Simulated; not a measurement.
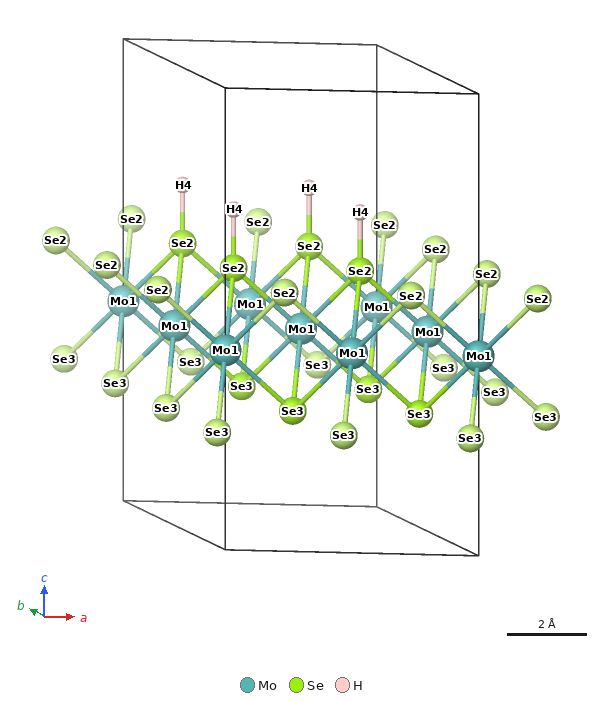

Fig. 1: The input geometry (ball-and-stick view of the 2 × 2 repeat of the cell, with the vacuum cut short, seen slightly off an axis; neighbours outside the cell are drawn fainter; atoms are numbered from 1 in the order of the input). An atom can appear more than once, as a periodic image. Near neighbours in the periodic cell (some may lie outside the picture): Mo has 6 Se at 2.55 Å; Se has 1 H at 1.52 Å and 3 Mo at 2.55 Å; Se has 3 Mo at 2.55 Å; H has 1 Se at 1.52 Å.

# Run report: MoHSe2, geometry relaxation (part 1 of 2)

- system: MoHSe2 (slab, 4 atoms in the cell)
- method: DFT PBE+D3(BJ), scalar-relativistic, plane waves, PAW, PAW set soft_1, spin-polarised

The input holds or restrains some coordinates. Forces given for the steps count only the free coordinates. Figures and captions count atoms from 1; the log counts them from 0 in places.

**The program's output**
```
Engine: dft, aarch64-unknown-linux-gnu
Pseudopotentials: kind: paw
Pseudopotential: Mo, paw, valence charge 14, recommended cutoff 420 eV (normal), [file]
Pseudopotential: Se, paw, valence charge 16, recommended cutoff 420 eV (normal), [file]
Pseudopotential: H, paw, valence charge 1, recommended cutoff 420 eV (normal), [file]
Functional definition: PBE
  parameter kappa = 0.804
  parameter beta = 0.06672455060314922
  exchange = pbe_x(kappa = kappa, mu = beta*pi^2/3)
  correlation = pbe_c(beta = beta)
Crystal: 4 atoms, lattice volume = 171.840 Å³
Basis set: ecut = 420 eV, 3435 PW (Γ), exchange–correlation on 48×48×256 points (8 copies of the dense FFT grid, shifted against one another)
Bands: 29, of which v1, the nominal top of the filled ones, is band 24 counted from 1 (23 counted from 0)
Symmetry: 6 space group operations
k-points: 12 of 81 (time reversal used)
Non-local potential: Mo, projectors of the file, l = 0: 3, l = 1: 2, l = 2: 2, l = 3: 1
Non-local potential: Se, projectors of the file, l = 0: 2, l = 1: 2, l = 2: 3, l = 3: 1
Non-local potential: H, projectors of the file, l = 0: 2, l = 1: 1
PAW form: soft (Blöchl's): semilocal exchange-correlation on the pseudo side does not see the compensation charge
PAW one-centre angular grid: Mo, 590 points (default); XC on 64 Gauss nodes
PAW one-centre angular grid: Se, 590 points (default); XC on 64 Gauss nodes
PAW one-centre angular grid: H, 110 points (default); XC on 64 Gauss nodes
Initial density: superposition of atomic densities (neutral atoms: chi_scale 0, normalization atom)
Starting moments: Σ|m| = 1 μB on 1 of 4 sites
Initial wavefunctions: pseudopotential atomic-orbital guess
Functional: x = pbe(κ = 0.804, μ = 0.2195149727645171), c = pbe(β = 0.06672455060314922)
SCF iter   1: F=—  HF=-15911.338573 eV  |F-HF|=—  |Δ(HF+E_count)|=         —  Δρ=2.33e-2 (↑2.15e-2 ↓2.33e-2)  dr2=4.73e0  dr2_m=1.99e-1  M=0.208 μB ∫|m|=0.400 μB  β_m=0.30  ethr=3.10e-3  p=0.000 e·Å  D=4.06e-6 V/Å  ΔV_dip=-0.00 eV  dr2_dipole=6.19e-1  V_vac-E_F(+/−)=4.96/4.96 eV  ⟨swp⟩=8.2  Hψ=3299  notcnv=0
efield: sawtooth ramp at fractional position 0.8224 (placed from the atoms, in the widest stretch of the axis that holds none; the zero of the levels goes with the place), width 0.0400; the density the first Hamiltonian is built on has a dipole p = 0.000 e·Å; the dipole correction subtracts the counter field D = 4.06e-6 V/Å, which shifts the + side's vacuum level by -0.00 eV against the − side's; the planar-averaged density in the ramp window peaks in size at 7.3e-6 e/Å³
preconditioner: auto → LDOS  [metal: Δε(μ)=0.062 eV  Ē_g=9.189 eV  σ=0.100 eV  W_gap=0.31  n_scr=12 (ndim 8)  ℏωp=12.3 eV  f_vac=0.598  D(μ)=3.01/eV (n_scr^D=10)]
spin=Collinear: LDOS preconditioning applied to the charge; magnetization (m = ρ↑ − ρ↓) channel mixes plain (no charge-response kernel on spin).
SCF iter   2: F=—  HF=-15911.001750 eV  |F-HF|=—  |Δ(HF+E_count)|=   3.37e-1  Δρ=1.72e-2 (↑1.41e-2 ↓1.72e-2)  dr2=2.08e0  dr2_m=1.34e-1  M=0.233 μB ∫|m|=0.358 μB  β_m=0.30  ethr=3.10e-3  p=0.011 e·Å  D=1.14e-2 V/Å  ΔV_dip=-0.22 eV  dr2_dipole=3.22e-1  V_vac-E_F(+/−)=4.57/4.78 eV  ⟨swp⟩=2.5  Hψ=1158  notcnv=0  defer=22  κ⁻¹=1.0e0(r=1)
SCF iter   3: F=—  HF=-15910.768705 eV  |F-HF|=—  |Δ(HF+E_count)|=   2.33e-1  Δρ=9.26e-3 (↑7.86e-3 ↓9.26e-3)  dr2=1.07e-1  dr2_m=8.65e-2  M=0.334 μB ∫|m|=0.405 μB  β_m=0.30  ethr=3.10e-3  p=0.045 e·Å  D=4.73e-2 V/Å  ΔV_dip=-0.90 eV  dr2_dipole=1.68e-2  V_vac-E_F(+/−)=3.76/4.65 eV  ⟨swp⟩=2.9  Hψ=1182  notcnv=0  defer=22  κ⁻¹=1.3e-2(r=2)
SCF iter   4: F=—  HF=-15910.844006 eV  |F-HF|=—  |Δ(HF+E_count)|=   7.53e-2  Δρ=7.01e-3 (↑5.52e-3 ↓7.01e-3)  dr2=3.55e-2  dr2_m=5.47e-2  M=0.326 μB ∫|m|=0.383 μB  β_m=0.30  ethr=2.28e-4  p=0.055 e·Å  D=5.84e-2 V/Å  ΔV_dip=-1.11 eV  dr2_dipole=7.82e-3  V_vac-E_F(+/−)=3.60/4.71 eV  ⟨swp⟩=2.2  Hψ=1148  notcnv=0  defer=21  κ⁻¹=5.0e-3(r=3)
SCF iter   5: F=—  HF=-15910.892851 eV  |F-HF|=—  |Δ(HF+E_count)|=   4.88e-2  Δρ=5.03e-3 (↑4.57e-3 ↓5.03e-3)  dr2=6.44e-3  dr2_m=3.48e-2  M=0.327 μB ∫|m|=0.372 μB  β_m=0.30  ethr=7.55e-5  p=0.069 e·Å  D=7.25e-2 V/Å  ΔV_dip=-1.38 eV  dr2_dipole=1.31e-4  V_vac-E_F(+/−)=3.35/4.73 eV  ⟨swp⟩=2.0  Hψ=1006  notcnv=0  defer=21  κ⁻¹=2.9e-4(r=4)
SCF iter   6: F=—  HF=-15910.922248 eV  |F-HF|=—  |Δ(HF+E_count)|=   2.94e-2  Δρ=3.90e-3 (↑3.64e-3 ↓3.90e-3)  dr2=8.58e-4  dr2_m=2.22e-2  M=0.321 μB ∫|m|=0.359 μB  β_m=0.30  ethr=1.37e-5  p=0.074 e·Å  D=7.80e-2 V/Å  ΔV_dip=-1.48 eV  dr2_dipole=4.84e-7  V_vac-E_F(+/−)=3.24/4.72 eV  ⟨swp⟩=2.0  Hψ=1011  notcnv=0  defer=22  κ⁻¹=5.3e-5(r=5)
SCF iter   7: F=—  HF=-15910.939023 eV  |F-HF|=—  |Δ(HF+E_count)|=   1.68e-2  Δρ=3.12e-3 (↑2.88e-3 ↓3.12e-3)  dr2=2.93e-4  dr2_m=1.41e-2  M=0.314 μB ∫|m|=0.347 μB  β_m=0.30  ethr=1.83e-6  p=0.076 e·Å  D=8.00e-2 V/Å  ΔV_dip=-1.52 eV  dr2_dipole=5.09e-6  V_vac-E_F(+/−)=3.21/4.72 eV  ⟨swp⟩=2.6  Hψ=976  notcnv=0  defer=22  κ⁻¹=9.0e-6(r=6)
SCF iter   8: F=—  HF=-15910.949462 eV  |F-HF|=—  |Δ(HF+E_count)|=   1.04e-2  Δρ=2.47e-3 (↑2.32e-3 ↓2.47e-3)  dr2=8.58e-5  dr2_m=9.01e-3  M=0.309 μB ∫|m|=0.338 μB  β_m=1.20  ethr=6.22e-7  p=0.078 e·Å  D=8.16e-2 V/Å  ΔV_dip=-1.55 eV  dr2_dipole=2.50e-8  V_vac-E_F(+/−)=3.18/4.73 eV  ⟨swp⟩=3.1  Hψ=1085  notcnv=0  defer=22
Mixer restart at iter 8: flushing history
spin-set hold released at iteration 8 (site moments contracting): the magnetisation degrees of freedom join the quasi-Newton model from the next iteration; the mixer history was flushed
SCF iter   9: F=—  HF=-15910.965818 eV  |F-HF|=—  |Δ(HF+E_count)|=   1.64e-2  Δρ=6.11e-4 (↑4.51e-4 ↓6.11e-4)  dr2=1.28e-4  dr2_m=4.27e-4  M=0.288 μB ∫|m|=0.306 μB  β_m=0.34  ethr=1.83e-7  p=0.078 e·Å  D=8.18e-2 V/Å  ΔV_dip=-1.55 eV  dr2_dipole=3.71e-6  V_vac-E_F(+/−)=3.17/4.72 eV  ⟨swp⟩=4.2  Hψ=1638  notcnv=0  defer=22
density mixer auto → msr1: a metal under ldos (density of states about μ 1.07 of a free-electron gas's, 12 screened modes)
SCF iter  10: F=—  HF=-15910.967241 eV  |F-HF|=—  |Δ(HF+E_count)|=   1.42e-3  Δρ=2.87e-4 (↑2.44e-4 ↓2.87e-4)  dr2=7.59e-5  dr2_m=9.70e-5  M=0.281 μB ∫|m|=0.297 μB  β_m=0.67  ethr=1.83e-7  p=0.078 e·Å  D=8.20e-2 V/Å  ΔV_dip=-1.56 eV  dr2_dipole=3.40e-6  V_vac-E_F(+/−)=3.17/4.72 eV  ⟨swp⟩=3.0  Hψ=1106  notcnv=0  defer=22
SCF iter  11: F=—  HF=-15910.968199 eV  |F-HF|=—  |Δ(HF+E_count)|=   9.58e-4  Δρ=5.28e-5 (↑3.87e-5 ↓5.28e-5)  dr2=6.30e-6  dr2_m=2.46e-6  M=0.275 μB ∫|m|=0.289 μB  β_m=0.83  ethr=3.32e-8  p=0.078 e·Å  D=8.26e-2 V/Å  ΔV_dip=-1.57 eV  dr2_dipole=3.17e-7  V_vac-E_F(+/−)=3.16/4.72 eV  ⟨swp⟩=10.3  Hψ=3969  notcnv=0
SCF iter  12: F=—  HF=-15910.968207 eV  |F-HF|=—  |Δ(HF+E_count)|=   8.20e-6  Δρ=2.63e-5 (↑2.02e-5 ↓2.63e-5)  dr2=7.96e-7  dr2_m=7.48e-7  M=0.272 μB ∫|m|=0.286 μB  β_m=0.92  ethr=1.34e-8  p=0.079 e·Å  D=8.28e-2 V/Å  ΔV_dip=-1.57 eV  dr2_dipole=1.03e-8  V_vac-E_F(+/−)=3.15/4.72 eV  ⟨swp⟩=7.4  Hψ=2744  notcnv=0
SCF iter  13: F=—  HF=-15910.968209 eV  |F-HF|=—  |Δ(HF+E_count)|=   2.35e-6  Δρ=1.94e-5 (↑1.94e-5 ↓1.64e-5)  dr2=1.30e-7  dr2_m=4.86e-7  M=0.270 μB ∫|m|=0.284 μB  β_m=0.96  ethr=1.69e-9  p=0.079 e·Å  D=8.28e-2 V/Å  ΔV_dip=-1.57 eV  dr2_dipole=3.80e-9  V_vac-E_F(+/−)=3.15/4.72 eV  ⟨swp⟩=6.4  Hψ=2456  notcnv=0
SCF iter  14: F=—  HF=-15910.968210 eV  |F-HF|=—  |Δ(HF+E_count)|=   8.15e-7  Δρ=1.39e-5 (↑1.28e-5 ↓1.39e-5)  dr2=7.06e-8  dr2_m=2.70e-7  M=0.268 μB ∫|m|=0.282 μB  β_m=0.98  ethr=2.76e-10  p=0.079 e·Å  D=8.28e-2 V/Å  ΔV_dip=-1.57 eV  dr2_dipole=8.44e-9  V_vac-E_F(+/−)=3.15/4.72 eV  ⟨swp⟩=4.4  Hψ=2356  notcnv=0
SCF iter  15: F=—  HF=-15910.968211 eV  |F-HF|=—  |Δ(HF+E_count)|=   9.67e-7  Δρ=6.99e-6 (↑6.99e-6 ↓5.35e-6)  dr2=8.46e-8  dr2_m=4.92e-8  M=0.265 μB ∫|m|=0.279 μB  β_m=0.98  ethr=1.50e-10  p=0.079 e·Å  D=8.28e-2 V/Å  ΔV_dip=-1.57 eV  dr2_dipole=5.79e-10  V_vac-E_F(+/−)=3.15/4.72 eV  ⟨swp⟩=4.4  Hψ=2376  notcnv=0
SCF iter  16: F=-15910.968211 eV  HF=-15910.968211 eV  |F-HF|=1.21e-8  |Δ(HF+E_count)|=   1.83e-7  Δρ=2.82e-6 (↑2.82e-6 ↓2.29e-6)  dr2=4.04e-8  dr2_m=5.72e-9  M=0.264 μB ∫|m|=0.277 μB  ethr=1.50e-10  p=0.079 e·Å  D=8.28e-2 V/Å  ΔV_dip=-1.57 eV  dr2_dipole=9.48e-10  V_vac-E_F(+/−)=3.15/4.72 eV  ⟨swp⟩=4.2  Hψ=1984  notcnv=0
SCF 1 converged in 16 iterations: F = -15910.968211 eV  dr2 = 4.04e-8
  greatest PAW one-centre occupation: 1.000 electrons in one spin orbital (limit 2), on the Se atom at site 1 (counted from 0), in its partial waves of l = 2
relax step   1: F+E_penalty+E_count = -15910.96821133 eV  Δ(F+E_penalty+E_count) = +0.000e0 eV  max|allowed force component| = 2.833e-1 eV/Å  Δτ_max = 0.0000 Å  (16 SCF iters, dr2 threshold 1.56e-5 eV, accepted)
Initial density: handed on by an earlier stage of this run
Starting moments: Σ|m| = 1 μB on 1 of 4 sites; this step starts from the density that it was given
Initial wavefunctions: those handed on with the density
iter 1 solved again at ethr=2.49e-6 eV; its pass at ethr=3.10e-3 eV (dr2=1.17e-3 eV) is discarded
SCF iter   1: F=—  HF=-15910.970313 eV  |F-HF|=—  |Δ(HF+E_count)|=         —  Δρ=6.41e-4 (↑3.12e-4 ↓6.41e-4)  dr2=1.15e-3  dr2_m=2.74e-4  M=0.273 μB ∫|m|=0.288 μB  β_m=1.20  ethr=2.49e-6  p=0.079 e·Å  D=8.28e-2 V/Å  ΔV_dip=-1.57 eV  dr2_dipole=3.86e-4  V_vac-E_F(+/−)=3.16/4.73 eV  ⟨swp⟩=1.9  Hψ=2044  notcnv=0  defer=21
efield: sawtooth ramp at fractional position 0.8224 (handed on by an earlier solve), width 0.0400; the density the first Hamiltonian is built on has a dipole p = 0.079 e·Å; the dipole correction subtracts the counter field D = 8.28e-2 V/Å, which shifts the + side's vacuum level by -1.57 eV against the − side's; the planar-averaged density in the ramp window peaks in size at 8.0e-6 e/Å³
preconditioner: auto → LDOS  [metal: Δε(μ)=0.059 eV  Ē_g=8.453 eV  σ=0.100 eV  W_gap=0.32  n_scr=12 (ndim 8)  ℏωp=12.3 eV  f_vac=0.610  D(μ)=3.81/eV (n_scr^D=12)]
spin=Collinear: LDOS preconditioning applied to the charge; magnetization (m = ρ↑ − ρ↓) channel mixes plain (no charge-response kernel on spin).
SCF iter   2: F=—  HF=-15910.970951 eV  |F-HF|=—  |Δ(HF+E_count)|=   6.38e-4  Δρ=2.31e-4 (↑1.93e-4 ↓2.31e-4)  dr2=8.65e-4  dr2_m=4.08e-6  M=0.274 μB ∫|m|=0.288 μB  β_m=0.32  ethr=2.45e-6  p=0.078 e·Å  D=8.25e-2 V/Å  ΔV_dip=-1.56 eV  dr2_dipole=2.91e-4  V_vac-E_F(+/−)=3.16/4.73 eV  ⟨swp⟩=2.0  Hψ=888  notcnv=0  defer=21
density mixer auto → msr1: a metal under ldos (density of states about μ 1.07 of a free-electron gas's, 12 screened modes)
SCF iter   3: F=—  HF=-15910.970889 eV  |F-HF|=—  |Δ(HF+E_count)|=   6.19e-5  Δρ=1.95e-4 (↑1.95e-4 ↓1.58e-4)  dr2=6.10e-4  dr2_m=1.88e-5  M=0.274 μB ∫|m|=0.288 μB  β_m=0.66  ethr=1.84e-6  p=0.078 e·Å  D=8.21e-2 V/Å  ΔV_dip=-1.56 eV  dr2_dipole=2.01e-4  V_vac-E_F(+/−)=3.17/4.73 eV  ⟨swp⟩=1.5  Hψ=684  notcnv=0  defer=21
SCF iter   4: F=—  HF=-15910.970858 eV  |F-HF|=—  |Δ(HF+E_count)|=   3.12e-5  Δρ=4.97e-5 (↑4.97e-5 ↓4.09e-5)  dr2=6.91e-5  dr2_m=2.76e-7  M=0.273 μB ∫|m|=0.287 μB  β_m=0.77  ethr=1.30e-6  p=0.077 e·Å  D=8.08e-2 V/Å  ΔV_dip=-1.53 eV  dr2_dipole=1.86e-5  V_vac-E_F(+/−)=3.19/4.72 eV  ⟨swp⟩=2.0  Hψ=784  notcnv=0  defer=21
iter 5 did not close the SCF: its close was put off for a magnetic moment that had not settled (scf_convergence_deferred on its scf_iter line)
SCF iter   5: F=-15910.970852 eV  HF=-15910.970856 eV  |F-HF|=3.20e-6  |Δ(HF+E_count)|=   2.32e-6  Δρ=1.62e-5 (↑1.38e-5 ↓1.62e-5)  dr2=4.07e-6  dr2_m=7.14e-8  M=0.273 μB ∫|m|=0.287 μB  β_m=0.72  ethr=1.07e-8  p=0.076 e·Å  D=8.03e-2 V/Å  ΔV_dip=-1.52 eV  dr2_dipole=5.18e-7  V_vac-E_F(+/−)=3.20/4.72 eV  ⟨swp⟩=8.5  Hψ=3062  notcnv=0
iter 6 did not close the SCF: its close was put off for a magnetic moment that had not settled (scf_convergence_deferred on its scf_iter line)
SCF iter   6: F=-15910.970855 eV  HF=-15910.970856 eV  |F-HF|=7.68e-9  |Δ(HF+E_count)|=   1.37e-7  Δρ=7.68e-6 (↑6.26e-6 ↓7.68e-6)  dr2=3.80e-7  dr2_m=3.09e-8  M=0.273 μB ∫|m|=0.286 μB  β_m=0.77  ethr=8.66e-9  p=0.076 e·Å  D=8.02e-2 V/Å  ΔV_dip=-1.52 eV  dr2_dipole=7.13e-8  V_vac-E_F(+/−)=3.20/4.72 eV  ⟨swp⟩=4.3  Hψ=2492  notcnv=0
iter 7 did not close the SCF: its close was put off for a magnetic moment that had not settled (scf_convergence_deferred on its scf_iter line)
SCF iter   7: F=-15910.970856 eV  HF=-15910.970856 eV  |F-HF|=8.44e-8  |Δ(HF+E_count)|=   1.45e-7  Δρ=3.83e-6 (↑2.67e-6 ↓3.83e-6)  dr2=5.89e-8  dr2_m=7.94e-9  M=0.273 μB ∫|m|=0.286 μB  β_m=0.88  ethr=8.08e-10  p=0.076 e·Å  D=8.01e-2 V/Å  ΔV_dip=-1.52 eV  dr2_dipole=9.98e-9  V_vac-E_F(+/−)=3.20/4.72 eV  ⟨swp⟩=2.6  Hψ=1928  notcnv=0
SCF iter   8: F=-15910.970856 eV  HF=-15910.970856 eV  |F-HF|=5.82e-11  |Δ(HF+E_count)|=   1.11e-7  Δρ=1.24e-6 (↑1.22e-6 ↓1.24e-6)  dr2=1.32e-8  dr2_m=6.27e-10  M=0.273 μB ∫|m|=0.286 μB  ethr=1.25e-10  p=0.076 e·Å  D=8.01e-2 V/Å  ΔV_dip=-1.52 eV  dr2_dipole=6.22e-11  V_vac-E_F(+/−)=3.20/4.72 eV  ⟨swp⟩=2.8  Hψ=2010  notcnv=0
SCF 2 converged in 8 iterations: F = -15910.970856 eV  dr2 = 1.32e-8
relax step   2: F+E_penalty+E_count = -15910.97085576 eV  Δ(F+E_penalty+E_count) = -2.644e-3 eV  max|allowed force component| = 1.138e-1 eV/Å  Δτ_max = 0.0134 Å  (8 SCF iters, dr2 threshold 5.02e-6 eV, accepted)
```

Cost: the PBE+D3(BJ) relaxation behind this (4 atoms in its input) took 1.8 min of wall time on one thread of Arm Neoverse N1, with a peak memory of 0.44 GiB. Command: `dft run input.yaml --threads 1 --pin off --max-ram 3072MiB --backend cpu --events-out ev --progress --plain --runs-dir out`. The host was shared with other jobs. The program was a development build.
